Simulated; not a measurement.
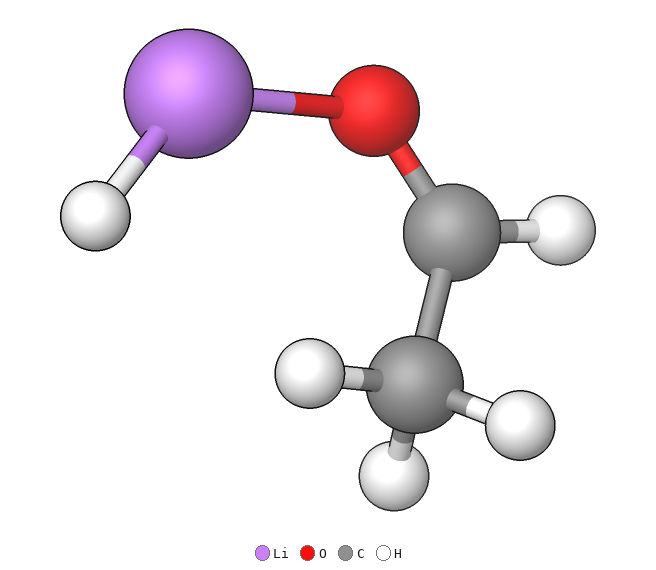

The geometry was computed by an optimisation with PBE-D4/def2-SVP. No frequency run is at hand to confirm it as a minimum. Method: RKS PBE-D4/def2-SVP.

Q: Estimate the dipole moment.

A: 5.81 D.

Q: What is the dispersion correction?

A: −11.9 kJ/mol.

Run time: the run behind this (9 atoms in its input) took 67 s (wall time) on 2 threads of Arm Neoverse V1. The host was shared, so the time is rough. The program was a development build.
